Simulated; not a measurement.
**SiH$_{4}$F: molecular dynamics (part 1 of 3)**

SiH$_{4}$F, multiplicity 2, computed with UKS PBE-D4/def2-SVP.

It belongs to a series of runs on one base structure; here: dynamics from the highest image of the converged band. Figures and captions count atoms from 1; the log counts them from 0 in places.

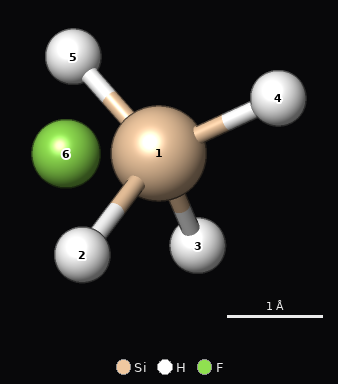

Figure 1. The starting structure (ball-and-stick view, seen at a tilt; atoms are numbered from 1 in the order of the input). Bond lengths as drawn: H–Si 1.50 to 1.71 Å.

Input
```yaml
crystal:
  periodic: [false, false, false]
  atoms:
    - { symbol: Si, position_ang: [-0.017453, -0.001623, 0.198456] }
    - { symbol: H, position_ang: [0.822328, 0.009535, 1.686773] }
    - { symbol: H, position_ang: [1.153182, -0.003549, -0.776105] }
    - { symbol: H, position_ang: [-0.801098, 1.247361, -0.059853] }
    - { symbol: H, position_ang: [-0.794919, -1.256749, -0.048487] }
    - { symbol: F, position_ang: [-0.360641, 0.005027, 2.180615] }
magnetization:
  spin_polarized: true
  initial_magnetization: 1
basis:
  gaussian: { orbitals: def2-SVP }
hamiltonian:
  xc: pbe
  dispersion: d4
md:
  timestep: 0.5
  n_steps: 200
  ensemble: nve
  temperature: 100.0
  initial_velocities: maxwell_boltzmann
  seed: 6134
```

Launched with:
```bash
dft run input.yaml --threads 1 --pin off --max-ram 2048MiB --backend cpu --events-out ev --progress --plain --runs-dir out
```

What the program printed
```
Engine: dft, x86_64-unknown-linux-gnu
Functional definition: PBE
  parameter kappa = 0.804
  parameter beta = 0.06672455060314922
  exchange = pbe_x(kappa = kappa, mu = beta*pi^2/3)
  correlation = pbe_c(beta = beta)
576 factors; their error is unknown
mean field evaluation 1: about -10644.2428 eV, gradient 1.7e1 eV
mean field evaluation 2: about -10641.3092 eV, gradient 3.5e1 eV
mean field evaluation 4: about -10645.3792 eV, gradient 1.1e0 eV
mean field evaluation 8: about -10645.3435 eV, gradient 6.9e-2 eV
mean field -10645.34347660 eV, -391.2091570922 hartree, gradient 4.7e-5 eV, S^2 0.751564; 0 other end points of the search recorded, 0 dependent functions left out
the calculation of the forces begins
reference -10645.34350464 eV, -391.2091581224 hartree; 14, 13 occupied and 38, 39 virtual orbitals, 576 factors
md step     0: t =     0.00 fs  T =   100.0 K  F+E_penalty+E_count = -10645.40100578 eV  E_kin = 0.051704 eV  conserved = -10645.34930178 eV  (24 SCF iters)
these checks for a lower state are left out or cut short: starts, cluster_reference, orbital_swaps, neighbouring_geometries, increment
576 factors; their error is unknown
mean field evaluation 16: about -10645.3863 eV, gradient 3.3e-1 eV
mean field -10645.34290993 eV, -391.2091362672 hartree, gradient 7.5e-6 eV, S^2 0.751581; 0 other end points of the search recorded, 0 dependent functions left out
the calculation of the forces begins
reference -10645.34293795 eV, -391.2091372972 hartree; 14, 13 occupied and 38, 39 virtual orbitals, 576 factors
md step     1: t =     0.50 fs  T =    98.9 K  F+E_penalty+E_count = -10645.40043646 eV  E_kin = 0.051138 eV  conserved = -10645.34929849 eV  (28 SCF iters)
[... from here on the SCF iterations and repeated set-up lines of each step are left out, up to the last step ...]
md step     2: t =     1.00 fs  T =    95.3 K  F+E_penalty+E_count = -10645.39853713 eV  E_kin = 0.049258 eV  conserved = -10645.34927917 eV  (28 SCF iters)
md step     3: t =     1.50 fs  T =    89.7 K  F+E_penalty+E_count = -10645.39563134 eV  E_kin = 0.046385 eV  conserved = -10645.34924617 eV  (28 SCF iters)
md step     4: t =     2.00 fs  T =    83.3 K  F+E_penalty+E_count = -10645.39225484 eV  E_kin = 0.043050 eV  conserved = -10645.34920502 eV  (28 SCF iters)
md step     5: t =     2.50 fs  T =    77.2 K  F+E_penalty+E_count = -10645.38906638 eV  E_kin = 0.039902 eV  conserved = -10645.34916391 eV  (28 SCF iters)
md step     6: t =     3.00 fs  T =    72.7 K  F+E_penalty+E_count = -10645.38672074 eV  E_kin = 0.037589 eV  conserved = -10645.34913151 eV  (28 SCF iters)
md step     7: t =     3.50 fs  T =    70.8 K  F+E_penalty+E_count = -10645.38573283 eV  E_kin = 0.036618 eV  conserved = -10645.34911503 eV  (28 SCF iters)
md step     8: t =     4.00 fs  T =    72.0 K  F+E_penalty+E_count = -10645.38636623 eV  E_kin = 0.037248 eV  conserved = -10645.34911786 eV  (28 SCF iters)
md step     9: t =     4.50 fs  T =    76.3 K  F+E_penalty+E_count = -10645.38857901 eV  E_kin = 0.039440 eV  conserved = -10645.34913913 eV  (28 SCF iters)
md step    10: t =     5.00 fs  T =    82.9 K  F+E_penalty+E_count = -10645.39204053 eV  E_kin = 0.042867 eV  conserved = -10645.34917329 eV  (28 SCF iters)
md step    11: t =     5.50 fs  T =    90.9 K  F+E_penalty+E_count = -10645.39621593 eV  E_kin = 0.047004 eV  conserved = -10645.34921225 eV  (28 SCF iters)
md step    12: t =     6.00 fs  T =    99.1 K  F+E_penalty+E_count = -10645.40049129 eV  E_kin = 0.051244 eV  conserved = -10645.34924743 eV  (29 SCF iters)
md step    13: t =     6.50 fs  T =   106.4 K  F+E_penalty+E_count = -10645.40430602 eV  E_kin = 0.055034 eV  conserved = -10645.34927215 eV  (29 SCF iters)
md step    14: t =     7.00 fs  T =   112.1 K  F+E_penalty+E_count = -10645.40725972 eV  E_kin = 0.057977 eV  conserved = -10645.34928258 eV  (29 SCF iters)
md step    15: t =     7.50 fs  T =   115.8 K  F+E_penalty+E_count = -10645.40917435 eV  E_kin = 0.059896 eV  conserved = -10645.34927815 eV  (29 SCF iters)
md step    16: t =     8.00 fs  T =   117.7 K  F+E_penalty+E_count = -10645.41010680 eV  E_kin = 0.060845 eV  conserved = -10645.34926143 eV  (29 SCF iters)
md step    17: t =     8.50 fs  T =   118.1 K  F+E_penalty+E_count = -10645.41031651 eV  E_kin = 0.061081 eV  conserved = -10645.34923534 eV  (26 SCF iters)
md step    18: t =     9.00 fs  T =   118.0 K  F+E_penalty+E_count = -10645.41020909 eV  E_kin = 0.061004 eV  conserved = -10645.34920497 eV  (29 SCF iters)
md step    19: t =     9.50 fs  T =   118.1 K  F+E_penalty+E_count = -10645.41026187 eV  E_kin = 0.061087 eV  conserved = -10645.34917486 eV  (29 SCF iters)
md step    20: t =    10.00 fs  T =   119.5 K  F+E_penalty+E_count = -10645.41095180 eV  E_kin = 0.061803 eV  conserved = -10645.34914880 eV  (29 SCF iters)
md step    21: t =    10.50 fs  T =   122.9 K  F+E_penalty+E_count = -10645.41269253 eV  E_kin = 0.063562 eV  conserved = -10645.34913006 eV  (29 SCF iters)
md step    22: t =    11.00 fs  T =   128.9 K  F+E_penalty+E_count = -10645.41578447 eV  E_kin = 0.066664 eV  conserved = -10645.34912049 eV  (28 SCF iters)
md step    23: t =    11.50 fs  T =   137.8 K  F+E_penalty+E_count = -10645.42038288 eV  E_kin = 0.071262 eV  conserved = -10645.34912091 eV  (28 SCF iters)
md step    24: t =    12.00 fs  T =   149.6 K  F+E_penalty+E_count = -10645.42648319 eV  E_kin = 0.077352 eV  conserved = -10645.34913116 eV  (28 SCF iters)
md step    25: t =    12.50 fs  T =   164.0 K  F+E_penalty+E_count = -10645.43392393 eV  E_kin = 0.084774 eV  conserved = -10645.34915000 eV  (28 SCF iters)
md step    26: t =    13.00 fs  T =   180.3 K  F+E_penalty+E_count = -10645.44240747 eV  E_kin = 0.093232 eV  conserved = -10645.34917509 eV  (28 SCF iters)
md step    27: t =    13.50 fs  T =   197.9 K  F+E_penalty+E_count = -10645.45153837 eV  E_kin = 0.102335 eV  conserved = -10645.34920310 eV  (28 SCF iters)
md step    28: t =    14.00 fs  T =   215.9 K  F+E_penalty+E_count = -10645.46087798 eV  E_kin = 0.111648 eV  conserved = -10645.34922987 eV  (28 SCF iters)
md step    29: t =    14.50 fs  T =   233.6 K  F+E_penalty+E_count = -10645.47001168 eV  E_kin = 0.120761 eV  conserved = -10645.34925029 eV  (28 SCF iters)
md step    30: t =    15.00 fs  T =   250.2 K  F+E_penalty+E_count = -10645.47862514 eV  E_kin = 0.129365 eV  conserved = -10645.34926048 eV  (29 SCF iters)
md step    31: t =    15.50 fs  T =   265.6 K  F+E_penalty+E_count = -10645.48657334 eV  E_kin = 0.137317 eV  conserved = -10645.34925670 eV  (28 SCF iters)
md step    32: t =    16.00 fs  T =   279.9 K  F+E_penalty+E_count = -10645.49393466 eV  E_kin = 0.144697 eV  conserved = -10645.34923740 eV  (29 SCF iters)
md step    33: t =    16.50 fs  T =   293.6 K  F+E_penalty+E_count = -10645.50103030 eV  E_kin = 0.151826 eV  conserved = -10645.34920427 eV  (29 SCF iters)
md step    34: t =    17.00 fs  T =   308.0 K  F+E_penalty+E_count = -10645.50839621 eV  E_kin = 0.159234 eV  conserved = -10645.34916189 eV  (30 SCF iters)
md step    35: t =    17.50 fs  T =   324.1 K  F+E_penalty+E_count = -10645.51670593 eV  E_kin = 0.167587 eV  conserved = -10645.34911856 eV  (29 SCF iters)
md step    36: t =    18.00 fs  T =   343.4 K  F+E_penalty+E_count = -10645.52664829 eV  E_kin = 0.177566 eV  conserved = -10645.34908272 eV  (25 SCF iters)
md step    37: t =    18.50 fs  T =   367.0 K  F+E_penalty+E_count = -10645.53879157 eV  E_kin = 0.189729 eV  conserved = -10645.34906212 eV  (29 SCF iters)
md step    38: t =    19.00 fs  T =   395.3 K  F+E_penalty+E_count = -10645.55346330 eV  E_kin = 0.204402 eV  conserved = -10645.34906128 eV  (28 SCF iters)
md step    39: t =    19.50 fs  T =   428.6 K  F+E_penalty+E_count = -10645.57068153 eV  E_kin = 0.221601 eV  conserved = -10645.34908006 eV  (28 SCF iters)
md step    40: t =    20.00 fs  T =   466.2 K  F+E_penalty+E_count = -10645.59015788 eV  E_kin = 0.241044 eV  conserved = -10645.34911390 eV  (28 SCF iters)
md step    41: t =    20.50 fs  T =   507.1 K  F+E_penalty+E_count = -10645.61137043 eV  E_kin = 0.262216 eV  conserved = -10645.34915468 eV  (28 SCF iters)
md step    42: t =    21.00 fs  T =   550.2 K  F+E_penalty+E_count = -10645.63368596 eV  E_kin = 0.284492 eV  conserved = -10645.34919384 eV  (28 SCF iters)
md step    43: t =    21.50 fs  T =   594.3 K  F+E_penalty+E_count = -10645.65649472 eV  E_kin = 0.307271 eV  conserved = -10645.34922418 eV  (28 SCF iters, 3 dispersion substeps)
md step    44: t =    22.00 fs  T =   638.4 K  F+E_penalty+E_count = -10645.67932486 eV  E_kin = 0.330083 eV  conserved = -10645.34924147 eV  (29 SCF iters, 3 dispersion substeps)
md step    45: t =    22.50 fs  T =   682.1 K  F+E_penalty+E_count = -10645.70191216 eV  E_kin = 0.352667 eV  conserved = -10645.34924483 eV  (29 SCF iters, 3 dispersion substeps)
md step    46: t =    23.00 fs  T =   725.2 K  F+E_penalty+E_count = -10645.72421789 eV  E_kin = 0.374981 eV  conserved = -10645.34923700 eV  (29 SCF iters, 3 dispersion substeps)
md step    47: t =    23.50 fs  T =   768.2 K  F+E_penalty+E_count = -10645.74639652 eV  E_kin = 0.397175 eV  conserved = -10645.34922107 eV  (29 SCF iters, 3 dispersion substeps)
md step    48: t =    24.00 fs  T =   811.4 K  F+E_penalty+E_count = -10645.76873569 eV  E_kin = 0.419533 eV  conserved = -10645.34920290 eV  (29 SCF iters, 3 dispersion substeps)
md step    49: t =    24.50 fs  T =   855.6 K  F+E_penalty+E_count = -10645.79157277 eV  E_kin = 0.442385 eV  conserved = -10645.34918770 eV  (29 SCF iters, 3 dispersion substeps)
md step    50: t =    25.00 fs  T =   901.3 K  F+E_penalty+E_count = -10645.81521244 eV  E_kin = 0.466032 eV  conserved = -10645.34918044 eV  (28 SCF iters, 3 dispersion substeps)
md step    51: t =    25.50 fs  T =   949.0 K  F+E_penalty+E_count = -10645.83984990 eV  E_kin = 0.490665 eV  conserved = -10645.34918454 eV  (28 SCF iters, 3 dispersion substeps)
md step    52: t =    26.00 fs  T =   998.6 K  F+E_penalty+E_count = -10645.86551114 eV  E_kin = 0.516308 eV  conserved = -10645.34920352 eV  (28 SCF iters, 3 dispersion substeps)
md step    53: t =    26.50 fs  T =  1049.8 K  F+E_penalty+E_count = -10645.89200674 eV  E_kin = 0.542768 eV  conserved = -10645.34923853 eV  (28 SCF iters, 3 dispersion substeps)
md step    54: t =    27.00 fs  T =  1101.7 K  F+E_penalty+E_count = -10645.91890899 eV  E_kin = 0.569619 eV  conserved = -10645.34928980 eV  (27 SCF iters, 3 dispersion substeps)
md step    55: t =    27.50 fs  T =  1153.1 K  F+E_penalty+E_count = -10645.94554734 eV  E_kin = 0.596191 eV  conserved = -10645.34935628 eV  (28 SCF iters, 3 dispersion substeps)
md step    56: t =    28.00 fs  T =  1202.2 K  F+E_penalty+E_count = -10645.97102516 eV  E_kin = 0.621589 eV  conserved = -10645.34943569 eV  (28 SCF iters, 3 dispersion substeps)
md step    57: t =    28.50 fs  T =  1247.0 K  F+E_penalty+E_count = -10645.99425700 eV  E_kin = 0.644733 eV  conserved = -10645.34952372 eV  (28 SCF iters, 3 dispersion substeps)
md step    58: t =    29.00 fs  T =  1285.0 K  F+E_penalty+E_count = -10646.01402893 eV  E_kin = 0.664414 eV  conserved = -10645.34961540 eV  (28 SCF iters, 3 dispersion substeps)
md step    59: t =    29.50 fs  T =  1314.0 K  F+E_penalty+E_count = -10646.02907682 eV  E_kin = 0.679372 eV  conserved = -10645.34970453 eV  (28 SCF iters, 3 dispersion substeps)
md step    60: t =    30.00 fs  T =  1331.4 K  F+E_penalty+E_count = -10646.03818220 eV  E_kin = 0.688398 eV  conserved = -10645.34978421 eV  (28 SCF iters, 3 dispersion substeps)
md step    61: t =    30.50 fs  T =  1335.4 K  F+E_penalty+E_count = -10646.04027832 eV  E_kin = 0.690431 eV  conserved = -10645.34984706 eV  (28 SCF iters, 3 dispersion substeps)
md step    62: t =    31.00 fs  T =  1324.2 K  F+E_penalty+E_count = -10646.03455903 eV  E_kin = 0.684671 eV  conserved = -10645.34988820 eV  (28 SCF iters, 3 dispersion substeps)
md step    63: t =    31.50 fs  T =  1297.1 K  F+E_penalty+E_count = -10646.02056806 eV  E_kin = 0.670664 eV  conserved = -10645.34990389 eV  (28 SCF iters, 3 dispersion substeps)
md step    64: t =    32.00 fs  T =  1254.0 K  F+E_penalty+E_count = -10645.99825773 eV  E_kin = 0.648366 eV  conserved = -10645.34989188 eV  (28 SCF iters, 3 dispersion substeps)
md step    65: t =    32.50 fs  T =  1195.6 K  F+E_penalty+E_count = -10645.96800593 eV  E_kin = 0.618151 eV  conserved = -10645.34985466 eV  (29 SCF iters, 3 dispersion substeps)
md step    66: t =    33.00 fs  T =  1123.3 K  F+E_penalty+E_count = -10645.93057965 eV  E_kin = 0.580783 eV  conserved = -10645.34979649 eV  (29 SCF iters, 3 dispersion substeps)
md step    67: t =    33.50 fs  T =  1039.3 K  F+E_penalty+E_count = -10645.88706379 eV  E_kin = 0.537341 eV  conserved = -10645.34972288 eV  (29 SCF iters, 3 dispersion substeps)
md step    68: t =    34.00 fs  T =   946.0 K  F+E_penalty+E_count = -10645.83877069 eV  E_kin = 0.489132 eV  conserved = -10645.34963888 eV  (28 SCF iters, 3 dispersion substeps)
md step    69: t =    34.50 fs  T =   846.4 K  F+E_penalty+E_count = -10645.78715686 eV  E_kin = 0.437609 eV  conserved = -10645.34954800 eV  (29 SCF iters, 3 dispersion substeps)
md step    70: t =    35.00 fs  T =   743.3 K  F+E_penalty+E_count = -10645.73376506 eV  E_kin = 0.384313 eV  conserved = -10645.34945174 eV  (29 SCF iters, 3 dispersion substeps)
md step    71: t =    35.50 fs  T =   639.9 K  F+E_penalty+E_count = -10645.68019814 eV  E_kin = 0.330848 eV  conserved = -10645.34935026 eV  (29 SCF iters, 3 dispersion substeps)
md step    72: t =    36.00 fs  T =   539.4 K  F+E_penalty+E_count = -10645.62811421 eV  E_kin = 0.278870 eV  conserved = -10645.34924391 eV  (29 SCF iters, 3 dispersion substeps)
md step    73: t =    36.50 fs  T =   445.0 K  F+E_penalty+E_count = -10645.57922184 eV  E_kin = 0.230087 eV  conserved = -10645.34913434 eV  (26 SCF iters, 3 dispersion substeps)
md step    74: t =    37.00 fs  T =   360.2 K  F+E_penalty+E_count = -10645.53525424 eV  E_kin = 0.186228 eV  conserved = -10645.34902582 eV  (29 SCF iters, 3 dispersion substeps)
md step    75: t =    37.50 fs  T =   288.1 K  F+E_penalty+E_count = -10645.49790711 eV  E_kin = 0.148982 eV  conserved = -10645.34892507 eV  (29 SCF iters, 3 dispersion substeps)
md step    76: t =    38.00 fs  T =   231.9 K  F+E_penalty+E_count = -10645.46874039 eV  E_kin = 0.119900 eV  conserved = -10645.34884019 eV  (29 SCF iters, 3 dispersion substeps)
md step    77: t =    38.50 fs  T =   193.9 K  F+E_penalty+E_count = -10645.44905776 eV  E_kin = 0.100278 eV  conserved = -10645.34878003 eV  (29 SCF iters, 3 dispersion substeps)
md step    78: t =    39.00 fs  T =   176.1 K  F+E_penalty+E_count = -10645.43978180 eV  E_kin = 0.091032 eV  conserved = -10645.34875010 eV  (29 SCF iters, 3 dispersion substeps)
md step    79: t =    39.50 fs  T =   179.1 K  F+E_penalty+E_count = -10645.44135775 eV  E_kin = 0.092603 eV  conserved = -10645.34875453 eV  (29 SCF iters, 3 dispersion substeps)
md step    80: t =    40.00 fs  T =   202.9 K  F+E_penalty+E_count = -10645.45369418 eV  E_kin = 0.104900 eV  conserved = -10645.34879380 eV  (29 SCF iters, 3 dispersion substeps)
md step    81: t =    40.50 fs  T =   246.2 K  F+E_penalty+E_count = -10645.47615743 eV  E_kin = 0.127293 eV  conserved = -10645.34886416 eV  (29 SCF iters, 3 dispersion substeps)
md step    82: t =    41.00 fs  T =   306.9 K  F+E_penalty+E_count = -10645.50762047 eV  E_kin = 0.158661 eV  conserved = -10645.34895967 eV  (29 SCF iters, 3 dispersion substeps)
md step    83: t =    41.50 fs  T =   381.9 K  F+E_penalty+E_count = -10645.54655306 eV  E_kin = 0.197481 eV  conserved = -10645.34907230 eV  (29 SCF iters, 3 dispersion substeps)
md step    84: t =    42.00 fs  T =   467.9 K  F+E_penalty+E_count = -10645.59114210 eV  E_kin = 0.241949 eV  conserved = -10645.34919359 eV  (29 SCF iters, 3 dispersion substeps)
md step    85: t =    42.50 fs  T =   561.1 K  F+E_penalty+E_count = -10645.63942306 eV  E_kin = 0.290108 eV  conserved = -10645.34931514 eV  (29 SCF iters, 3 dispersion substeps)
md step    86: t =    43.00 fs  T =   657.5 K  F+E_penalty+E_count = -10645.68940902 eV  E_kin = 0.339979 eV  conserved = -10645.34942969 eV  (29 SCF iters, 3 dispersion substeps)
md step    87: t =    43.50 fs  T =   753.7 K  F+E_penalty+E_count = -10645.73920446 eV  E_kin = 0.389673 eV  conserved = -10645.34953149 eV  (29 SCF iters, 3 dispersion substeps)
md step    88: t =    44.00 fs  T =   846.1 K  F+E_penalty+E_count = -10645.78709817 eV  E_kin = 0.437482 eV  conserved = -10645.34961628 eV  (29 SCF iters, 3 dispersion substeps)
md step    89: t =    44.50 fs  T =   932.1 K  F+E_penalty+E_count = -10645.83163303 eV  E_kin = 0.481952 eV  conserved = -10645.34968137 eV  (29 SCF iters, 3 dispersion substeps)
md step    90: t =    45.00 fs  T =  1009.5 K  F+E_penalty+E_count = -10645.87165328 eV  E_kin = 0.521928 eV  conserved = -10645.34972533 eV  (28 SCF iters, 3 dispersion substeps)
md step    91: t =    45.50 fs  T =  1076.5 K  F+E_penalty+E_count = -10645.90633105 eV  E_kin = 0.556583 eV  conserved = -10645.34974803 eV  (26 SCF iters, 3 dispersion substeps)
md step    92: t =    46.00 fs  T =  1132.3 K  F+E_penalty+E_count = -10645.93517252 eV  E_kin = 0.585422 eV  conserved = -10645.34975011 eV  (29 SCF iters, 3 dispersion substeps)
md step    93: t =    46.50 fs  T =  1176.5 K  F+E_penalty+E_count = -10645.95800703 eV  E_kin = 0.608273 eV  conserved = -10645.34973439 eV  (29 SCF iters, 3 dispersion substeps)
md step    94: t =    47.00 fs  T =  1209.3 K  F+E_penalty+E_count = -10645.97495426 eV  E_kin = 0.625250 eV  conserved = -10645.34970393 eV  (28 SCF iters, 3 dispersion substeps)
md step    95: t =    47.50 fs  T =  1231.5 K  F+E_penalty+E_count = -10645.98637742 eV  E_kin = 0.636714 eV  conserved = -10645.34966304 eV  (28 SCF iters, 3 dispersion substeps)
md step    96: t =    48.00 fs  T =  1244.0 K  F+E_penalty+E_count = -10645.99282043 eV  E_kin = 0.643204 eV  conserved = -10645.34961610 eV  (28 SCF iters, 3 dispersion substeps)
md step    97: t =    48.50 fs  T =  1248.2 K  F+E_penalty+E_count = -10645.99493824 eV  E_kin = 0.645371 eV  conserved = -10645.34956770 eV  (28 SCF iters, 3 dispersion substeps)
md step    98: t =    49.00 fs  T =  1245.4 K  F+E_penalty+E_count = -10645.99342558 eV  E_kin = 0.643904 eV  conserved = -10645.34952170 eV  (28 SCF iters, 3 dispersion substeps)
md step    99: t =    49.50 fs  T =  1236.8 K  F+E_penalty+E_count = -10645.98895568 eV  E_kin = 0.639475 eV  conserved = -10645.34948091 eV  (28 SCF iters, 3 dispersion substeps)
md step   100: t =    50.00 fs  T =  1223.7 K  F+E_penalty+E_count = -10645.98213631 eV  E_kin = 0.632690 eV  conserved = -10645.34944653 eV  (27 SCF iters, 3 dispersion substeps)
md step   101: t =    50.50 fs  T =  1207.0 K  F+E_penalty+E_count = -10645.97348941 eV  E_kin = 0.624071 eV  conserved = -10645.34941824 eV  (28 SCF iters, 3 dispersion substeps)
md step   102: t =    51.00 fs  T =  1187.6 K  F+E_penalty+E_count = -10645.96345384 eV  E_kin = 0.614059 eV  conserved = -10645.34939455 eV  (29 SCF iters, 3 dispersion substeps)
md step   103: t =    51.50 fs  T =  1166.3 K  F+E_penalty+E_count = -10645.95240611 eV  E_kin = 0.603033 eV  conserved = -10645.34937339 eV  (29 SCF iters, 3 dispersion substeps)
md step   104: t =    52.00 fs  T =  1143.7 K  F+E_penalty+E_count = -10645.94068996 eV  E_kin = 0.591337 eV  conserved = -10645.34935275 eV  (28 SCF iters, 3 dispersion substeps)
md step   105: t =    52.50 fs  T =  1120.4 K  F+E_penalty+E_count = -10645.92864484 eV  E_kin = 0.579314 eV  conserved = -10645.34933132 eV  (27 SCF iters, 3 dispersion substeps)
```

Timing: the PBE-D4/def2-SVP dynamics run behind this (6 atoms in its input) took 2.7 min (wall time) on one thread of Intel Xeon 6975P-C (Granite Rapids), with a peak memory of 0.12 GiB. The host was shared, and the program was a development build.
